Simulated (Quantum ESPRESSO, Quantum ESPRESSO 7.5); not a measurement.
# 1T-HfSSe, 1 layer, stepped through the field along the normal

Wanted: a table for 1T-HfSSe, 1 layer against the field along the normal, and what can be fitted to it.

Calculated with Quantum ESPRESSO 7.5; plane-wave DFT, PBE, GBRV ultrasoft pseudopotentials (geometry by pw.x at PBE-D3(BJ), GBRV ultrasoft).

## Step 1: The starting structure

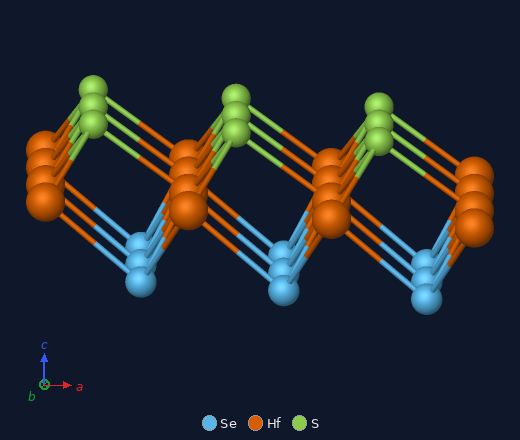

The cell as given, nearly edge on (selenium blue, hafnium orange, sulfur green). 3×3×1 cells are drawn. Some periodic images of atoms are drawn too.

The cell holds 3 atoms: 1 Se, 1 Hf and 1 S. Cell: a = 3.700 Å, b = 3.700 Å, c = 20.362 Å, α = 90.0°, β = 90.0°, γ = 120.0°. It derives from HfSSe. Vacuum lies along c.

Set-up: Cell and atoms are relaxed without a field with a D3(BJ) correction and then held. Sawtooth field with dipole correction, 17 Å of vacuum in the starting cell, Fermi-Dirac smearing of 0.002 Ry; bands along a path at each field.

Members -0.05, 0.1, -0.1, 0.2, -0.2, 0.3 and -0.3 took the same steps and show in the table alone.

This sheet is a model structure: its symmetry is held, and its stability is not tested here.

## Step 2: Variable-cell relaxation of the reference

What the set-up leaves free in this member is relaxed.

Input file ref.relax.in:

```
&control
  prefix = 'ref.relax'
  outdir = './out'
  pseudo_dir = './pseudo'
  nstep = 80
  forc_conv_thr = 0.0004
  calculation = 'vc-relax'
  etot_conv_thr = 1e-06
/
&system
  ibrav = 0
  nat = 3
  ntyp = 3
  ecutwfc = 50
  ecutrho = 250
  vdw_corr = 'grimme-d3'
  dftd3_version = 4
  occupations = 'smearing'
  smearing = 'fd'
  degauss = 0.004
/
&electrons
  conv_thr = 1e-09
  mixing_beta = 0.4
  electron_maxstep = 120
  mixing_mode = 'plain'
/
&ions
/
&cell
  cell_dofree = '2Dxy'
  press_conv_thr = 0.3
/
ATOMIC_SPECIES
  Se  78.9710  se_pbe_v1.uspp.F.UPF
  Hf  178.4900  hf_pbe_v1.uspp.F.UPF
  S   32.0600  s_pbe_v1.4.uspp.F.UPF
CELL_PARAMETERS angstrom
  3.70000000000000 0.00000000000000 0.00000000000000
  -1.85000000000000 3.20429399400242 0.00000000000000
  0.00000000000000 0.00000000000000 20.36212157517727
ATOMIC_POSITIONS crystal
  Se  0.666666666700 0.333333333300 0.417441766499
  Hf  0.000000000000 0.000000000000 0.505959690732
  S   0.333333333300 0.666666666700 0.582558233501
K_POINTS automatic
  12 12 1 0 0 0
```

Command:

```console
OMP_NUM_THREADS=1 mpirun -n 4 pw.x -nk 4 -in ref.relax.in > ref.relax.out
```

Output:

```text
Program PWSCF v.7.5 starts
[citation notice left out]

     Parallel version (MPI & OpenMP), running on       4 processor cores
     Number of MPI processes:                 4
     Threads/MPI process:                     1

     MPI processes distributed on     1 nodes
[...]
Current dimensions of program PWSCF are:
     Max number of different atomic species (ntypx) = 10
     Max number of k-points (npk) =  40000
     Max angular momentum in pseudopotentials (lmaxx) =  4
     Message from routine setup:
     using ibrav=0 with symmetry is DISCOURAGED, use correct ibrav instead

     K-points division:     npool     =       4
     Subspace diagonalization in iterative solution of the eigenvalue problem:
     a serial algorithm will be used

     G-vector sticks info
     --------------------
     sticks:   dense  smooth     PW     G-vecs:    dense   smooth      PW
     Sum         847     673    199               109087    77861   12471

     Using Slab Decomposition

     bravais-lattice index     =            0
     lattice parameter (alat)  =       6.9920  a.u.
     unit-cell volume          =    1629.1224 (a.u.)^3
     number of atoms/cell      =            3
     number of atomic types    =            3
     number of electrons       =        24.00
     number of Kohn-Sham states=           16
     kinetic-energy cutoff     =      50.0000  Ry
     charge density cutoff     =     250.0000  Ry
     scf convergence threshold =      1.0E-09
     mixing beta               =       0.4000
     number of iterations used =            8  plain     mixing
     energy convergence thresh.=      1.0E-06
     force convergence thresh. =      4.0E-04
     press convergence thresh. =      3.0E-01
     Exchange-correlation=  SLA  PW   PBX  PBC
                           (   1   4   3   4   0   0   0)
     nstep                     =           80

     celldm(1)=   6.991987  celldm(2)=   0.000000  celldm(3)=   0.000000
     celldm(4)=   0.000000  celldm(5)=   0.000000  celldm(6)=   0.000000

     crystal axes: (cart. coord. in units of alat)
               a(1) = (   1.000000   0.000000   0.000000 )
               a(2) = (  -0.500000   0.866025   0.000000 )
               a(3) = (   0.000000   0.000000   5.503276 )

     reciprocal axes: (cart. coord. in units 2 pi/alat)
               b(1) = (  1.000000  0.577350 -0.000000 )
               b(2) = (  0.000000  1.154701  0.000000 )
               b(3) = (  0.000000 -0.000000  0.181710 )

     PseudoPot. # 1 for Se read from file:
     ./pseudo/se_pbe_v1.uspp.F.UPF
     Pseudo is Ultrasoft + core correction, Zval =  6.0
     Generated by new atomic code, or converted to UPF format
     Using radial grid of  877 points,  6 beta functions with:
                l(1) =   0
                l(2) =   0
                l(3) =   1
                l(4) =   1
                l(5) =   2
                l(6) =   2
     Q(r) pseudized with  8 coefficients,  rinner =    1.300   1.300   1.300
                                                       1.300   1.300

     PseudoPot. # 2 for Hf read from file:
     ./pseudo/hf_pbe_v1.uspp.F.UPF
     Pseudo is Ultrasoft + core correction, Zval = 12.0
     Generated by new atomic code, or converted to UPF format
     Using radial grid of  921 points,  8 beta functions with:
                l(1) =   0
                l(2) =   0
                l(3) =   0
                l(4) =   1
                l(5) =   1
                l(6) =   2
                l(7) =   2
                l(8) =   3
     Q(r) pseudized with  6 coefficients,  rinner =    1.200   1.200   1.200
                                                       1.200   1.200   1.200
                                                       1.200

     PseudoPot. # 3 for S  read from file:
     ./pseudo/s_pbe_v1.4.uspp.F.UPF
     Pseudo is Ultrasoft + core correction, Zval =  6.0
     Generated by new atomic code, or converted to UPF format
     Using radial grid of  907 points,  6 beta functions with:
                l(1) =   0
                l(2) =   0
                l(3) =   1
                l(4) =   1
                l(5) =   2
                l(6) =   2
     Q(r) pseudized with  8 coefficients,  rinner =    1.300   1.300   1.300
                                                       1.300   1.300

     atomic species   valence    mass     pseudopotential
     Se                6.00    78.97100     Se( 1.00)
     Hf               12.00   178.49000     Hf( 1.00)
     S                 6.00    32.06000     S ( 1.00)

      6 Sym. Ops. (no inversion) found

   Cartesian axes

     site n.     atom                  positions (alat units)
         1        Se     tau(   1) = (   0.5000000   0.2886751   2.2972973  )
         2        Hf     tau(   2) = (   0.0000000   0.0000000   2.7844359  )
         3        S      tau(   3) = (  -0.0000000   0.5773503   3.2059788  )

     --------------------------------------------
     DFT-D3 Dispersion Correction (3-body terms):
     --------------------------------------------
       Reference C6 values for interpolation:

         atom   Coordination number   C6
         S          0.000           268.01
         S          0.995           261.99
         S          1.990           251.62
         Se         0.000           427.35
         Se         0.990           427.57
         Se         1.981           421.05
         Hf         0.000          2882.48
         Hf         1.925          1560.77
         Hf         3.884           841.95

       Values used:

         atom   Coordination number  R0_AB[au]  C6      C8
         Se         3.114            3.332    421.05  29958.36
         Hf         8.499            4.011    841.95 170130.07
         S          3.038            3.128    251.62  12327.26

         Molecular C6 ( Ry / a.u.^6 ) =      4269.07

     number of k points=    19  Fermi-Dirac smearing, width (Ry)=  0.0040
                       cart. coord. in units 2pi/alat
        k(    1) = (   0.0000000   0.0000000   0.0000000), wk =   0.0138889
        k(    2) = (   0.0000000   0.0962250   0.0000000), wk =   0.0833333
        k(    3) = (   0.0000000   0.1924501   0.0000000), wk =   0.0833333
        k(    4) = (   0.0000000   0.2886751   0.0000000), wk =   0.0833333
        k(    5) = (   0.0000000   0.3849002   0.0000000), wk =   0.0833333
        k(    6) = (   0.0000000   0.4811252   0.0000000), wk =   0.0833333
        k(    7) = (   0.0000000  -0.5773503   0.0000000), wk =   0.0416667
        k(    8) = (   0.0833333   0.1443376   0.0000000), wk =   0.0833333
[...]
atom    1 type  1   force =     0.00000000    0.00000000    0.03768814
     atom    2 type  2   force =    -0.00000000   -0.00000000   -0.00094391
     atom    3 type  3   force =     0.00000000    0.00000000   -0.03674423

     Total force =     0.052644     Total SCF correction =     0.000023

     Computing stress (Cartesian axis) and pressure

     negative rho (up, down):  1.168E-01 0.000E+00
          total   stress  (Ry/bohr**3)                   (kbar)     P=      -12.95
  -0.00006303   0.00000000   0.00000000           -9.27        0.00        0.00
  -0.00000000  -0.00006303   0.00000000           -0.00       -9.27        0.00
  -0.00000000  -0.00000000  -0.00013810           -0.00       -0.00      -20.32

     Energy error            =      8.0E-03 Ry
     Gradient error          =      3.8E-02 Ry/Bohr
     Cell gradient error     =      9.3E+00 kbar

     number of scf cycles    =   3
     number of bfgs steps    =   2

     enthalpy           old  =    -227.0274571475 Ry
     enthalpy           new  =    -227.0354605122 Ry

     CASE: enthalpy          _new < enthalpy          _old

     new trust radius        =       0.1170364092 bohr
     new conv_thr            =       0.0000000009 Ry

     new unit-cell volume =   1591.25148 a.u.^3 (   235.79914 Ang^3 )
     density =      2.03886 g/cm^3

CELL_PARAMETERS (angstrom)
   3.656741668  -0.000000000   0.000000000
  -1.828370834   3.166831180   0.000000000
   0.000000000   0.000000000  20.362121575

ATOMIC_POSITIONS (crystal)
Se               0.6666666667        0.3333333333        0.4243544460
Hf              -0.0000000000       -0.0000000000        0.5057302787
S                0.3333333333        0.6666666667        0.5758749661

[...]
NEW-OLD atomic charge density approx. for the potential
     New effective cutoffs (rho, wfc):  255.84   51.18

     Check: negative core charge=   -0.000004

     negative rho (up, down):  1.165E-01 0.000E+00

     total cpu time spent up to now is       80.2 secs

     per-process dynamical memory:   117.8 Mb

[...]
!    total energy              =    -227.04126759 Ry
[...]
Total force =     0.011644     Total SCF correction =     0.000048
[...]
number of bfgs steps    =   3
[...]
new trust radius        =       0.0294439529 bohr
[...]
!    total energy              =    -227.04150354 Ry
[...]
Total force =     0.001459     Total SCF correction =     0.000011
[...]
number of bfgs steps    =   4
[...]
new trust radius        =       0.0036820605 bohr
[...]
!    total energy              =    -227.04153251 Ry
[...]
Total force =     0.001137     Total SCF correction =     0.000002
[...]
number of bfgs steps    =   5
[...]
WARNING: bfgs curvature condition failed, Theta= 0.877
     new trust radius        =       0.0040502666 bohr
[...]
!    total energy              =    -227.04156198 Ry
[...]
Total force =     0.000969     Total SCF correction =     0.000007
[...]
number of bfgs steps    =   6
[...]
new trust radius        =       0.0060753999 bohr
[...]
!    total energy              =    -227.04160079 Ry
[...]
Total force =     0.000859     Total SCF correction =     0.000013
[...]
number of bfgs steps    =   7
[...]
new trust radius        =       0.0091130998 bohr
[...]
!    total energy              =    -227.04164852 Ry
[...]
Total force =     0.000760     Total SCF correction =     0.000007
[...]
number of bfgs steps    =   8
[...]
new trust radius        =       0.0136696497 bohr
[...]
!    total energy              =    -227.04169592 Ry
[...]
Total force =     0.000586     Total SCF correction =     0.000003
[...]
number of bfgs steps    =   9
[...]
new trust radius        =       0.0154651649 bohr
[...]
Self-consistent Calculation

     iteration #  1     ecut=    50.00 Ry     beta= 0.40
     Davidson diagonalization with overlap
     ethr =  1.00E-06,  avg # of iterations =  3.1

     Threshold (ethr) on eigenvalues was too large:
     Diagonalizing with lowered threshold

     Davidson diagonalization with overlap
     ethr =  4.22E-08,  avg # of iterations =  4.0

     negative rho (up, down):  1.167E-01 0.000E+00

     total cpu time spent up to now is      241.5 secs

     total energy              =    -227.04171346 Ry
     estimated scf accuracy    <       0.00000521 Ry

[...]
iteration #  9     ecut=    50.00 Ry     beta= 0.40
[...]
negative rho (up, down):  1.167E-01 0.000E+00

[...]
End of self-consistent calculation

          k = 0.0000 0.0000 0.0000 (  9693 PWs)   bands (ev):

   -64.1716 -32.8208 -32.7351 -32.7351 -15.0524 -13.8255  -6.2539  -4.6322
    -4.6322  -3.0568  -1.7777  -1.7777  -0.1459  -0.1459   0.4374   2.6884

          k = 0.0000 0.0968 0.0000 (  9691 PWs)   bands (ev):

   -64.1713 -32.8186 -32.7464 -32.7377 -14.9773 -13.8225  -6.1668  -4.8318
    -4.5993  -2.8989  -2.3468  -2.0029  -0.1228   0.1233   0.6321   2.8538

          k = 0.0000 0.1936 0.0000 (  9699 PWs)   bands (ev):

   -64.1703 -32.8125 -32.7771 -32.7446 -14.7664 -13.8132  -5.9345  -5.1870
    -4.5224  -3.4597  -2.6242  -2.3998  -0.3084   0.6335   0.9937   2.5240

          k = 0.0000 0.2904 0.0000 (  9734 PWs)   bands (ev):

   -64.1690 -32.8196 -32.8033 -32.7541 -14.4660 -13.7919  -5.7939  -5.3586
    -4.4586  -4.3831  -2.7101  -2.6923  -0.5968   1.0980   1.3086   2.6952

          k = 0.0000 0.3872 0.0000 (  9728 PWs)   bands (ev):

   -64.1677 -32.8604 -32.7953 -32.7635 -14.1731 -13.7309  -6.1712  -5.2991
    -4.6381  -4.4560  -3.0319  -2.8628  -0.8330   1.4518   1.6090   3.3369

          k = 0.0000 0.4840 0.0000 (  9722 PWs)   bands (ev):

   -64.1667 -32.8902 -32.7891 -32.7704 -14.0194 -13.5969  -6.6577  -5.2686
    -4.4940  -4.4592  -3.3500  -2.9017  -0.9650   1.7071   1.8398   3.6868

[...]
the Fermi energy is    -1.4214 ev

!    total energy              =    -227.04171484 Ry
     estimated scf accuracy    <          1.6E-12 Ry
     smearing contrib. (-TS)   =      -0.00000282 Ry
     internal energy E=F+TS    =    -227.04171202 Ry

     The total energy is F=E-TS. E is the sum of the following terms:
     one-electron contribution =    -727.01040258 Ry
     hartree contribution      =     363.16681909 Ry
     xc contribution           =    -113.91059420 Ry
     ewald contribution        =     250.76527104 Ry
     DFT-D3 Dispersion         =      -0.05280538 Ry

     convergence has been achieved in   9 iterations

     negative rho (up, down):  1.167E-01 0.000E+00

     Forces acting on atoms (cartesian axes, Ry/au):

     atom    1 type  1   force =     0.00000000    0.00000000    0.00013022
     atom    2 type  2   force =     0.00000000    0.00000000   -0.00023178
     atom    3 type  3   force =    -0.00000000   -0.00000000    0.00010156

     Total force =     0.000285     Total SCF correction =     0.000004

     Computing stress (Cartesian axis) and pressure

     negative rho (up, down):  1.167E-01 0.000E+00
          total   stress  (Ry/bohr**3)                   (kbar)     P=        0.13
   0.00000007  -0.00000000  -0.00000000            0.01       -0.00       -0.00
  -0.00000000   0.00000007  -0.00000000           -0.00        0.01       -0.00
   0.00000000   0.00000000   0.00000245            0.00        0.00        0.36

     Energy error            =
```

The job ended after 5.3 min (4 MPI ranks of AMD EPYC 7R13 (Zen 3), shared host; peak memory 1.2 GiB).

The steps of the relaxation:

```
step  energy less that of the first step (eV)  largest force (eV/Å)  volume (Å³)
   1                                   0.0000                1.8237       241.41
   2                                  -0.1346                1.4354       239.85
   3                                  -0.2435                0.9690       238.17
   4                                  -0.3225                0.2236       235.80
   5                                  -0.3257                0.0295       235.44
   6                                  -0.3261                0.0238       235.66
   7                                  -0.3265                0.0187       235.90
   8                                  -0.3271                0.0171       236.26
   9                                  -0.3277                0.0160       236.80
  10                                  -0.3284                0.0114       237.61
  11                                  -0.3286                0.0060       238.52
  12                                  -0.3286                0.0031       238.54
  13                                  -0.3294                0.0025       238.54
```

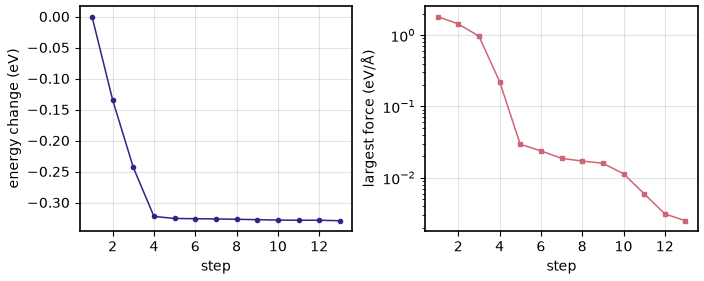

Energy and largest force along the relaxation.

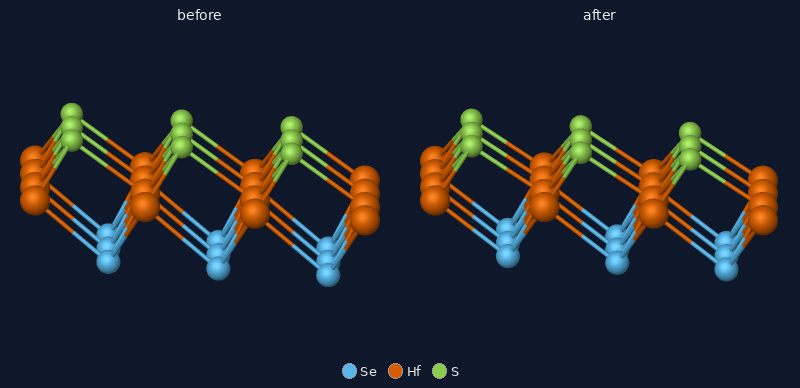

The structure before and after the relaxation, drawn at the same scale.

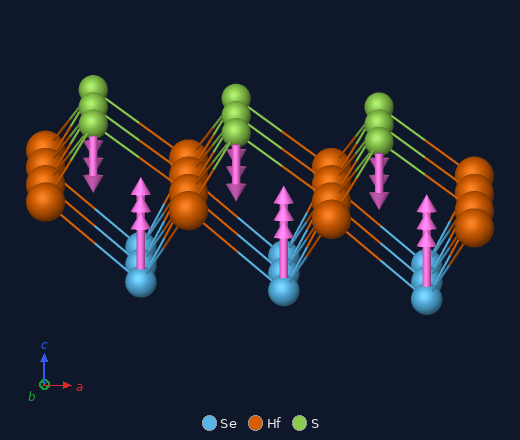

Displacements in the relaxation, exaggerated, measured against the changing cell; the longest in the cell stands for 0.17 Å. 3×3×1 cells are drawn. Some periodic images of atoms are drawn too.

```
cell as run  before  after  change
      a (Å)   3.700  3.678  -0.6 %
      b (Å)   3.700  3.678  -0.6 %
```

The atoms that moved most (Å, along periodic axes as changes of fractional coordinates times the final cell, across vacuum about the mean position):

```
atom     dx     dy      dz  length
 Se1  0.000  0.000   0.167   0.167
  S3  0.000  0.000  -0.165   0.165
```

The relaxed structure:

```
CELL_PARAMETERS angstrom
3.67791 0.00000 0.00000
-1.83896 3.18517 0.00000
0.00000 0.00000 20.36212
ATOMIC_POSITIONS crystal
Se 0.66667 0.33333 0.42566
Hf 0.00000 0.00000 0.50583
S 0.33333 0.66667 0.57447
```

 The last row is no step: it is a fresh SCF in the final cell with a new plane-wave basis, -1 meV from the row before.

Numbers from this step:

| Item | Value |
| --- | --- |
| free energy | -3089.0607 eV |
| Fermi energy | -1.422 eV |

(Continued in part 2 of 4.)

[Logs are printed without paths, hosts, clocks, repeated set-up lines and the standing remarks that a program may print on its own settings, such as how far it seeks lower states.]

[Hosts, paths, dates, database ids (printed as entryN), source tags and the programs' standing remarks are cut or masked in the printed files.]

[Maps of the electrostatic potential energy from the unnamed code leave out the sawtooth potential of an applied field or a dipole correction, so their vacuum need not be flat; planar profiles and work functions include it.]
